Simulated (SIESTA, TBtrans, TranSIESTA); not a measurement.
# Transport through 2 layers of 2H-MoS2 between Mg(111) leads, the lead typed as fcc, part 3 of 5

A study of how the conductance of 2 layers of 2H-MoS2 between Mg(111) leads, the lead typed as fcc changes with the level of theory. The current runs along the third cell vector; the first and last atoms are layers of the leads.

SIESTA 5.4.2, TranSIESTA 5.4.2 and TBtrans 5.4.2; PBE, numerical atomic orbitals (DZP), PseudoDojo norm-conserving files converted to PSML; other levels are named step by step (the session's first sound run).

So far, conductance (G₀): step 4 (transmission at zero bias, case PBE, DZP) 0.0242. Also open channels of the lead: step 4 1.12.

### 5. The junction at zero bias, case basis TZP

This step: PBE, numerical atomic orbitals (TZP), PseudoDojo norm-conserving files converted to PSML; open system by non-equilibrium Green functions (TranSIESTA 5.4.2).

Changed here: basis TZP. A smaller basis is cheaper as a rule and a larger one more complete; the conductance shows what that is worth. The electrode was run again at this level first.

File DEV.fdf:

```
SystemLabel DEV
NumberOfAtoms 19
NumberOfSpecies 3
%block ChemicalSpeciesLabel
  1 12 Mg
  2 16 S
  3 42 Mo
%endblock ChemicalSpeciesLabel
LatticeConstant 1.0 Ang
%block LatticeVectors
  3.196123 0.000000 0.000000
  1.598061 2.767923 0.000000
  0.000000 0.000000 46.155479
%endblock LatticeVectors
AtomicCoordinatesFormat Ang
%block AtomicCoordinatesAndAtomicSpecies
  0.000000 0.000000 1.304812 1
  1.598061 0.922641 3.914435 1
  3.196123 1.845282 6.524058 1
  0.000000 0.000000 9.133681 1
  1.598061 0.922641 11.743304 1
  3.196123 1.845282 14.352928 1
  0.000000 0.000000 17.152928 2
  1.598061 0.922641 18.712928 3
  0.000000 0.000000 20.272928 2
  1.598061 0.922641 23.272928 2
  0.000000 0.000000 24.832928 3
  1.598061 0.922641 26.392928 2
  3.196123 1.845282 29.192928 1
  0.000000 0.000000 31.802551 1
  1.598061 0.922641 34.412174 1
  3.196123 1.845282 37.021797 1
  0.000000 0.000000 39.631421 1
  1.598061 0.922641 42.241044 1
  3.196123 1.845282 44.850667 1
%endblock AtomicCoordinatesAndAtomicSpecies
XC.Functional GGA
XC.Authors PBE
PAO.BasisSize TZP
PAO.EnergyShift 0.01 Ry
PAO.SplitNorm 0.15
Mesh.Cutoff 300 Ry
ElectronicTemperature 300 K
Spin non-polarized
MaxSCFIterations 200
SCF.MustConverge true
SCF.DM.Tolerance 0.002
SCF.H.Tolerance 0.03 eV
TS.SCF.DM.Tolerance 0.0001
TS.SCF.H.Tolerance 2.205e-04 Ry
SCF.Mixer.Method Pulay
SCF.Mixer.Weight 0.05
SCF.Mixer.History 10
WriteMullikenPop 1
%block kgrid.MonkhorstPack
  8 0 0 0.0
  0 8 0 0.0
  0 0 2 0.0
%endblock kgrid.MonkhorstPack
%block TS.Elecs
  Left
  Right
%endblock TS.Elecs
%block TS.Elec.Left
  HS ELEC.TSHS
  DM-init bulk
  chemical-potential Left
  semi-inf-direction -A3
  electrode-position 1
  bulk true
  Eta 0.0001 eV
  Out-of-core true
  tbt.Out-of-core false
%endblock TS.Elec.Left
%block TS.Elec.Right
  HS ELEC.TSHS
  DM-init bulk
  chemical-potential Right
  semi-inf-direction +A3
  electrode-position end -1
  bulk true
  Eta 0.0001 eV
  Out-of-core true
  tbt.Out-of-core false
%endblock TS.Elec.Right
%block TS.ChemPots
  Left
  Right
%endblock TS.ChemPots
%block TS.ChemPot.Left
  mu V/2
  contour.eq
    begin
      C-Left
      T-Left
    end
%endblock TS.ChemPot.Left
%block TS.Contour.C-Left
  part circle
  from -100.0 eV + V/2 to -10 kT + V/2
  points 40
  method g-legendre
%endblock TS.Contour.C-Left
%block TS.Contour.T-Left
  part tail
  from prev to inf
  points 10
  method g-fermi
%endblock TS.Contour.T-Left
%block TS.ChemPot.Right
  mu -V/2
  contour.eq
    begin
      C-Right
      T-Right
    end
%endblock TS.ChemPot.Right
%block TS.Contour.C-Right
  part circle
  from -100.0 eV - V/2 to -10 kT - V/2
  points 40
  method g-legendre
%endblock TS.Contour.C-Right
%block TS.Contour.T-Right
  part tail
  from prev to inf
  points 10
  method g-fermi
%endblock TS.Contour.T-Right
TS.Elecs.Neglect.Principal true
TS.Contours.Eq.Pole 2.5 eV
%block TS.Contours.nEq
  neq
%endblock TS.Contours.nEq
%block TS.Contour.nEq.neq
  part line
  from -|V|/2 - 5 kT to |V|/2 + 5 kT
  delta 0.02 eV
  method mid-rule
%endblock TS.Contour.nEq.neq
Diag.ParallelOverK true
SaveElectrostaticPotential true
DM.UseSaveDM true
SolutionMethod transiesta
TS.Voltage 0 eV
TS.SCF.dQ.Converge false
TS.Contours.nEq.Eta 0.005 eV
```

Started as:

```
> OMP_NUM_THREADS=1 mpirun -n 4 siesta DEV.fdf > tzp.scf0.out
```

What it wrote:

```text
[...]
initatomlists: Number of atoms, orbitals, and projectors:     19   248   212
siesta: k-grid: Number of k-points = 77
ts: Voltage                                         =    0.0000 Volts
Attempting to read DM, EDM from TSDE file... Failed...
Attempting to read DM from file... Failed...
InitMesh: MESH = 30 x 30 x 486 = 437400
[...]
iscf     Eharris(eV)        E_KS(eV)     FreeEng(eV)     dDmax    Ef(eV) dHmax(eV)
[...]
ts-scf:   15   -28609.955315   -28609.955173   -28609.955173  0.000063 -3.564472  0.014848
[...]
ts-scf:   17   -28609.959531   -28609.958647   -28609.958647  0.000048 -3.564472  0.003304
ts-q:   121.704    29.693     0.298    29.693     0.305 -0.302E-03
ts-scf:   18   -28609.958848   -28609.958747   -28609.958747  0.000034 -3.564472  0.002148
[...]
SCF Convergence by DM+H criterion
max |DM_out - DM_in|         :     0.0000344196
max |H_out - H_in|      (eV) :     0.0021481287
     Q(TS) - Q(dev)          :    -0.0003017016
SCF cycle converged after 18 iterations
Total charge                  [Q]  :    181.99970
Excess charge                [dQ]  : -3.01702E-04
siesta:         Total =  -26028.340022
siesta:         Fermi =      -3.564472
Job completed
```

Run time: 94 s. Hardware: 4 MPI ranks of Arm Neoverse V1, shared host; peak memory 0.96 GiB.

The open region is not held to a fixed charge; it ends 3.0e-4 electron under neutrality, which is small.

### 6. T(E) at 0 V, case basis TZP

This step: PBE, numerical atomic orbitals (TZP), PseudoDojo norm-conserving files converted to PSML; open system by non-equilibrium Green functions (TBtrans 5.4.2).

File TBT.fdf:

```
TS.Voltage 0 eV
%block TBT.k
  16 0 0 0.0
  0 16 0 0.0
  0 0 1 0.0
%endblock TBT.k
%block TBT.Contour.line
  from -1.02 eV to 1.02 eV
  delta 0.04 eV
  method mid-rule
%endblock TBT.Contour.line
TBT.T.Bulk true
TBT.DOS.Gf true
TBT.T.Eig 0
TBT.Elecs.Eta 0.0001 eV
%include DEV.fdf
```

Started as:

```
> OMP_NUM_THREADS=1 mpirun -n 4 tbtrans TBT.fdf > tzp.tbt0.out
```

What it wrote:

```text
[set-up: chosen lines alone; mixer, timer, moment and ruler lines and repeats of a warning are left out throughout]
                           *  WELCOME TO TBtrans  *
reinit: Reading from file TBT.fdf
reinit: System Label: DEV
tbt: Number of transport k-points = 130
tbt: Electronic temperature (reference)             =  300.0000 K
tbt: No applied bias
tbt:           >> Electrodes <<
tbt: >> Left
tbt:   Chemical shift                               =    0.000000 eV
tbt:   Electronic temperature                       =  300.000000 K
[...]
tbt:   Electronic temperature                       =  300.000000 K
tbt:   Electrode self-energy imaginary Eta          =  0.1000E-03 eV
ts:              >> TBtrans contour <<
 Left principal cell is perfect!
 Right principal cell is perfect!
Region (13): [A]-device
  [ 4 -- 16 ]
  [ 1 -- 3 ]
  [ 4 -- 5 ]
  [ 17 -- 19 ]
  [ 15 -- 16 ]
Region (6): [TRI] device region
tbt: [memory] sum of electrode and sparse: 3.500 MB
tbt: Estimated file size of DEV.TBT.nc: 6.356 MB
[...]
Currents (ensure entire Fermi function window):
Left -> Right, V [V] / I [A]:  0.00000     V /  0.00000     A
Left -> Right, V [V] / P [W]:  0.00000     V /  0.00000     W
```

Elapsed: 15 s, on 4 MPI ranks; peak memory 0.17 GiB.

One spin. Transmission against energy, zero at the Fermi level:

| energy (eV) | transmission |
| --- | --- |
| -1.000 | 0.0130 |
| -0.880 | 0.00243 |
| -0.760 | 0.00136 |
| -0.640 | 0.00155 |
| -0.520 | 0.00213 |
| -0.400 | 0.00309 |
| -0.280 | 0.00469 |
| -0.160 | 0.00749 |
| -0.040 | 0.0148 |
| 0.000 | 0.0200 |
| 0.040 | 0.0274 |
| 0.160 | 0.0827 |
| 0.280 | 0.150 |
| 0.400 | 0.243 |
| 0.520 | 0.375 |
| 0.640 | 0.445 |
| 0.760 | 0.301 |
| 0.880 | 0.383 |
| 1.000 | 0.449 |

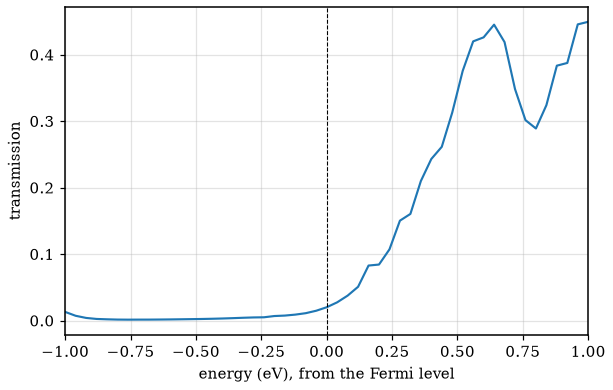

Transmission against energy.

The conductance is 0.0216 G0, 11 % under that of the case PBE, DZP. The thermopower is negative, since T(E) rises through the Fermi level. Per area that is a resistance of 0.0529 Ω µm².

### 7. Self-consistent junction, 0 V, case basis TZP, energy shift 0.002 Ry

This step: PBE, numerical atomic orbitals (TZP), PseudoDojo norm-conserving files converted to PSML; open system by non-equilibrium Green functions (TranSIESTA 5.4.2).

Changed here: basis TZP, energy shift 0.002 Ry. A smaller basis is cheaper as a rule and a larger one more complete; the conductance shows what that is worth. The electrode was run again at this level first.

DEV.fdf: that of step 5 with these lines changed.

```diff
@@ -39,3 +39,3 @@
 PAO.BasisSize TZP
-PAO.EnergyShift 0.01 Ry
+PAO.EnergyShift 0.002 Ry
 PAO.SplitNorm 0.15
```

Started as:

```
> OMP_NUM_THREADS=1 mpirun -n 4 siesta DEV.fdf > long.scf0.out
```

What it wrote:

```text
[...]
initatomlists: Number of atoms, orbitals, and projectors:     19   248   212
siesta: k-grid: Number of k-points = 77
ts: Voltage                                         =    0.0000 Volts
Attempting to read DM, EDM from TSDE file... Failed...
Attempting to read DM from file... Failed...
InitMesh: MESH = 30 x 30 x 486 = 437400
[...]
iscf     Eharris(eV)        E_KS(eV)     FreeEng(eV)     dDmax    Ef(eV) dHmax(eV)
[...]
ts-scf:   26   -28612.103445   -28612.102659   -28612.102659  0.000209 -4.215930  0.008673
[...]
ts-scf:   28   -28612.106090   -28612.104830   -28612.104830  0.000126 -4.215930  0.004201
ts-q:   121.940    29.919     0.062    29.919     0.076 -0.349E-02
ts-scf:   29   -28612.106171   -28612.105496   -28612.105496  0.000043 -4.215930  0.002806
[...]
SCF Convergence by DM+H criterion
max |DM_out - DM_in|         :     0.0000429416
max |H_out - H_in|      (eV) :     0.0028061283
     Q(TS) - Q(dev)          :    -0.0034930783
SCF cycle converged after 29 iterations
Total charge                  [Q]  :    181.99651
Excess charge                [dQ]  : -3.49308E-03
siesta:         Total =  -26035.082738
siesta:         Fermi =      -4.215930
Job completed
```

Run time: 2.8 min. Hardware: 4 MPI ranks; peak memory 1.1 GiB.

The open region is not held to a fixed charge; it ends 0.0035 electron under neutrality, which is small.

### 8. Transmission at zero bias, case basis TZP, energy shift 0.002 Ry

This step: PBE, numerical atomic orbitals (TZP), PseudoDojo norm-conserving files converted to PSML; open system by non-equilibrium Green functions (TBtrans 5.4.2).

TBT.fdf is that of step 6.

Started as:

```
> OMP_NUM_THREADS=1 mpirun -n 4 tbtrans TBT.fdf > long.tbt0.out
```

What it wrote:

```text
[set-up: chosen lines alone; mixer, timer, moment and ruler lines and repeats of a warning are left out throughout]
                           *  WELCOME TO TBtrans  *
reinit: Reading from file TBT.fdf
reinit: System Label: DEV
tbt: Number of transport k-points = 130
tbt: Electronic temperature (reference)             =  300.0000 K
tbt: No applied bias
tbt:           >> Electrodes <<
tbt: >> Left
tbt:   Chemical shift                               =    0.000000 eV
tbt:   Electronic temperature                       =  300.000000 K
[...]
tbt:   Electronic temperature                       =  300.000000 K
tbt:   Electrode self-energy imaginary Eta          =  0.1000E-03 eV
ts:              >> TBtrans contour <<
 Left principal cell is perfect!
 Right principal cell is perfect!
Region (13): [A]-device
  [ 4 -- 16 ]
  [ 1 -- 3 ]
  [ 4 -- 6 ]
  [ 17 -- 19 ]
  [ 14 -- 16 ]
Region (5): [TRI] device region
tbt: [memory] sum of electrode and sparse: 5.031 MB
tbt: Estimated file size of DEV.TBT.nc: 6.358 MB
[...]
Currents (ensure entire Fermi function window):
Left -> Right, V [V] / I [A]:  0.00000     V /  0.00000     A
Left -> Right, V [V] / P [W]:  0.00000     V /  0.00000     W
```

Elapsed: 16 s, on 4 MPI ranks; peak memory 0.18 GiB.

One spin. The transmission by energy, zero at the Fermi level:

| energy (eV) | transmission |
| --- | --- |
| -1.000 | 0.00851 |
| -0.880 | 0.00184 |
| -0.760 | 0.00137 |
| -0.640 | 0.00160 |
| -0.520 | 0.00223 |
| -0.400 | 0.00336 |
| -0.280 | 0.00561 |
| -0.160 | 0.00855 |
| -0.040 | 0.0172 |
| 0.000 | 0.0233 |
| 0.040 | 0.0317 |
| 0.160 | 0.0865 |
| 0.280 | 0.165 |
| 0.400 | 0.278 |
| 0.520 | 0.395 |
| 0.640 | 0.453 |
| 0.760 | 0.318 |
| 0.880 | 0.375 |
| 1.000 | 0.439 |

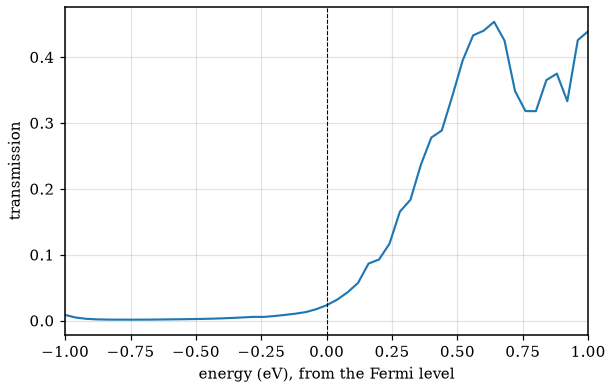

Transmission against energy.

The conductance is 0.0250 G0, 3.3 % over that of the case PBE, DZP. The thermopower is negative, since T(E) rises through the Fermi level. Per area that is a resistance of 0.0458 Ω µm².

### 9. The junction at zero bias, case basis SZP

This step: PBE, numerical atomic orbitals (SZP), PseudoDojo norm-conserving files converted to PSML; open system by non-equilibrium Green functions (TranSIESTA 5.4.2).

Changed here: basis SZP. A smaller basis is cheaper as a rule and a larger one more complete; the conductance shows what that is worth. The electrode was run again at this level first.

DEV.fdf: that of step 7 with these lines changed.

```diff
@@ -38,4 +38,4 @@
 XC.Authors PBE
-PAO.BasisSize TZP
-PAO.EnergyShift 0.002 Ry
+PAO.BasisSize SZP
+PAO.EnergyShift 0.01 Ry
 PAO.SplitNorm 0.15
```

Started as:

```
> OMP_NUM_THREADS=1 mpirun -n 4 siesta DEV.fdf > szp.scf0.out
```

What it wrote:

```text
[...]
initatomlists: Number of atoms, orbitals, and projectors:     19   166   212
siesta: k-grid: Number of k-points = 77
ts: Voltage                                         =    0.0000 Volts
Attempting to read DM, EDM from TSDE file... Failed...
Attempting to read DM from file... Failed...
InitMesh: MESH = 30 x 30 x 486 = 437400
[...]
iscf     Eharris(eV)        E_KS(eV)     FreeEng(eV)     dDmax    Ef(eV) dHmax(eV)
[...]
ts-scf:   12   -28612.731399   -28612.731224   -28612.731224  0.000058 -3.478693  0.006945
[...]
ts-scf:   14   -28612.733011   -28612.732653   -28612.732653  0.000053 -3.478693  0.003675
ts-q:   121.597    29.582     0.404    29.582     0.417  0.149E-03
ts-scf:   15   -28612.733300   -28612.732975   -28612.732975  0.000025 -3.478693  0.001987
[...]
SCF Convergence by DM+H criterion
max |DM_out - DM_in|         :     0.0000245764
max |H_out - H_in|      (eV) :     0.0019871224
     Q(TS) - Q(dev)          :     0.0001490815
SCF cycle converged after 15 iterations
Total charge                  [Q]  :    182.00015
Excess charge                [dQ]  :  1.49081E-04
siesta:         Total =  -26025.771421
siesta:         Fermi =      -3.478693
Job completed
```

Wall time 38 s (4 MPI ranks); peak memory 0.83 GiB.

The open region is not held to a fixed charge; it ends 1.5e-4 electron over neutrality, which is small.

### 10. T(E) at 0 V, case basis SZP

This step: PBE, numerical atomic orbitals (SZP), PseudoDojo norm-conserving files converted to PSML; open system by non-equilibrium Green functions (TBtrans 5.4.2).

TBT.fdf is that of step 8.

Started as:

```
> OMP_NUM_THREADS=1 mpirun -n 4 tbtrans TBT.fdf > szp.tbt0.out
```

What it wrote:

```text
[set-up: chosen lines alone; mixer, timer, moment and ruler lines and repeats of a warning are left out throughout]
                           *  WELCOME TO TBtrans  *
reinit: Reading from file TBT.fdf
reinit: System Label: DEV
tbt: Number of transport k-points = 130
tbt: Electronic temperature (reference)             =  300.0000 K
tbt: No applied bias
tbt:           >> Electrodes <<
tbt: >> Left
tbt:   Chemical shift                               =    0.000000 eV
tbt:   Electronic temperature                       =  300.000000 K
[...]
tbt:   Electronic temperature                       =  300.000000 K
tbt:   Electrode self-energy imaginary Eta          =  0.1000E-03 eV
ts:              >> TBtrans contour <<
 Left principal cell is perfect!
 Right principal cell is perfect!
Region (13): [A]-device
  [ 4 -- 16 ]
  [ 1 -- 3 ]
  [ 4 -- 5 ]
  [ 17 -- 19 ]
  [ 15 -- 16 ]
Region (6): [TRI] device region
tbt: [memory] sum of electrode and sparse: 1.536 MB
tbt: Estimated file size of DEV.TBT.nc: 4.282 MB
[...]
Currents (ensure entire Fermi function window):
Left -> Right, V [V] / I [A]:  0.00000     V /  0.00000     A
Left -> Right, V [V] / P [W]:  0.00000     V /  0.00000     W
```

Run time: 7.1 s. Hardware: 4 MPI ranks; peak memory 0.19 GiB.

One spin. Table of transmission by energy, zero at the Fermi level:

| energy (eV) | transmission |
| --- | --- |
| -1.000 | 0.0269 |
| -0.840 | 0.00329 |
| -0.680 | 0.00150 |
| -0.520 | 0.00203 |
| -0.400 | 0.00295 |
| -0.240 | 0.00469 |
| -0.080 | 0.0121 |
| 0.000 | 0.0211 |
| 0.080 | 0.0448 |
| 0.240 | 0.112 |
| 0.400 | 0.207 |
| 0.520 | 0.386 |
| 0.560 | 0.409 |
| 0.680 | 0.279 |
| 0.840 | 0.338 |
| 0.920 | 0.540 |
| 1.000 | 0.464 |

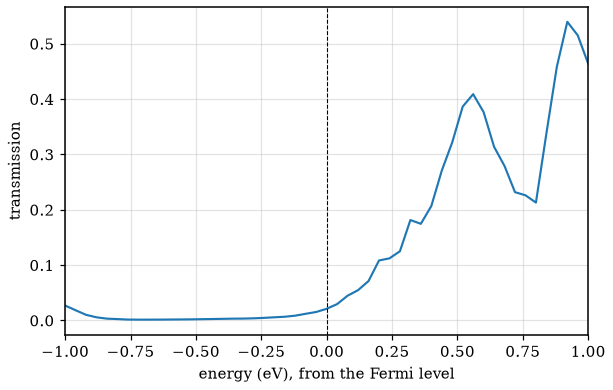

Transmission, plotted against energy.

The conductance is 0.0232 G0, 4.0 % under that of the case PBE, DZP. The thermopower is negative, since T(E) rises through the Fermi level. Per area that is a resistance of 0.0492 Ω µm².

### 11. The junction at zero bias, case periodic cell

This step: PBE, numerical atomic orbitals (DZP), PseudoDojo norm-conserving files converted to PSML; periodic run of the junction (SIESTA 5.4.2).

Changed here: periodic cell. A periodic run needs no contour and no self-energies in its cycle; at zero bias it agrees with the open one where the leads screen well.

DEV.fdf: that of step 9 with these lines changed.

```diff
@@ -38,3 +38,3 @@
 XC.Authors PBE
-PAO.BasisSize SZP
+PAO.BasisSize DZP
 PAO.EnergyShift 0.01 Ry
@@ -46,6 +46,4 @@
 SCF.MustConverge true
-SCF.DM.Tolerance 0.002
-SCF.H.Tolerance 0.03 eV
-TS.SCF.DM.Tolerance 0.0001
-TS.SCF.H.Tolerance 2.205e-04 Ry
+SCF.DM.Tolerance 0.0001
+SCF.H.Tolerance 0.001 eV
 SCF.Mixer.Method Pulay
@@ -143,5 +141,3 @@
 DM.UseSaveDM true
-SolutionMethod transiesta
-TS.Voltage 0 eV
-TS.SCF.dQ.Converge false
-TS.Contours.nEq.Eta 0.005 eV
+SolutionMethod diagon
+TS.HS.Save true
```

Started as:

```
> OMP_NUM_THREADS=1 mpirun -n 4 siesta DEV.fdf > periodic.scf0.out
```

What it wrote:

```text
[...]
initatomlists: Number of atoms, orbitals, and projectors:     19   207   212
siesta: k-grid: Number of k-points = 77
Attempting to read DM from file... Failed...
InitMesh: MESH = 30 x 30 x 486 = 437400
[...]
iscf     Eharris(eV)        E_KS(eV)     FreeEng(eV)     dDmax    Ef(eV) dHmax(eV)
[...]
scf:   29   -26027.693526   -26027.693522   -26027.705565  0.000142 -3.011749  0.063330
   scf:   30   -26027.693531   -26027.693542   -26027.705603  0.000270 -3.011674  0.005329
   scf:   31   -26027.693531   -26027.693537   -26027.705603  0.000085 -3.011659  0.009729
   scf:   32   -26027.693543   -26027.693541   -26027.705603  0.000037 -3.011669  0.000864
[...]
SCF Convergence by DM+H criterion
max |DM_out - DM_in|         :     0.0000368207
max |H_out - H_in|      (eV) :     0.0008643943
SCF cycle converged after 32 iterations
siesta:         Total =  -26027.693541
siesta:         Fermi =      -3.011669
Job completed
```

Wall time 44 s (4 MPI ranks); peak memory 0.88 GiB.

Counted from each run's Fermi level, the end layer's on-site energies lie 0.018 eV from those of the bulk electrode, a small step on average.

### 12. Transmission at zero bias, case periodic cell

This step: PBE, numerical atomic orbitals (DZP), PseudoDojo norm-conserving files converted to PSML; Hamiltonian of the periodic cell between leads' self-energies (TBtrans 5.4.2).

TBT.fdf: that of step 10 with these lines changed.

```diff
@@ -1,2 +1,3 @@
 TS.Voltage 0 eV
+TBT.HS DEV.TSHS
 %block TBT.k
```

Started as:

```
> OMP_NUM_THREADS=1 mpirun -n 4 tbtrans TBT.fdf > periodic.tbt0.out
```

What it wrote:

```text
[set-up: chosen lines alone; mixer, timer, moment and ruler lines and repeats of a warning are left out throughout]
                           *  WELCOME TO TBtrans  *
reinit: Reading from file TBT.fdf
reinit: System Label: DEV
tbt: Number of transport k-points = 130
tbt: Electronic temperature (reference)             =  300.0000 K
tbt: No applied bias
tbt:           >> Electrodes <<
tbt: >> Left
tbt:   Chemical shift                               =    0.000000 eV
tbt:   Electronic temperature                       =  300.000000 K
[...]
tbt:   Electronic temperature                       =  300.000000 K
tbt:   Electrode self-energy imaginary Eta          =  0.1000E-03 eV
ts:              >> TBtrans contour <<
 Left principal cell is perfect!
 Right principal cell is perfect!
Region (13): [A]-device
  [ 4 -- 16 ]
  [ 1 -- 3 ]
  [ 4 -- 5 ]
  [ 17 -- 19 ]
  [ 15 -- 16 ]
Region (6): [TRI] device region
tbt: [memory] sum of electrode and sparse: 2.338 MB
tbt: Estimated file size of DEV.TBT.nc: 5.319 MB
[...]
Currents (ensure entire Fermi function window):
Left -> Right, V [V] / I [A]:  0.00000     V /  0.00000     A
Left -> Right, V [V] / P [W]:  0.00000     V /  0.00000     W
```

Wall time 11 s (4 MPI ranks); peak memory 0.2 GiB.

One spin. Table of transmission by energy, zero at the Fermi level:

| energy (eV) | transmission |
| --- | --- |
| -1.000 | 0.0210 |
| -0.800 | 0.00168 |
| -0.600 | 0.00167 |
| -0.400 | 0.00289 |
| -0.200 | 0.00566 |
| 0.000 | 0.0182 |
| 0.200 | 0.0804 |
| 0.400 | 0.202 |
| 0.600 | 0.411 |
| 0.680 | 0.452 |
| 0.800 | 0.294 |
| 0.920 | 0.463 |
| 1.000 | 0.484 |

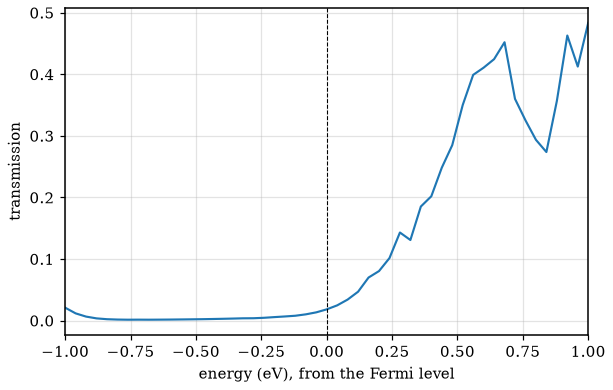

Transmission against energy.

The conductance is 0.0196 G0, 19 % under that of the case PBE, DZP. The thermopower is negative, since T(E) rises through the Fermi level. Per area that is a resistance of 0.0584 Ω µm².

(Part 3 of 5 ends here.)

[Logs are printed without paths, hosts, clocks, repeated set-up lines and the standing remarks that a program may print on its own settings, such as how far it seeks lower states.]

[Hosts, paths, dates, database ids (printed as entryN), source tags and the programs' standing remarks are cut or masked in the printed files.]

[The hand estimate by Mott's formula is printed only where it lies within 25 % of the full integral.]
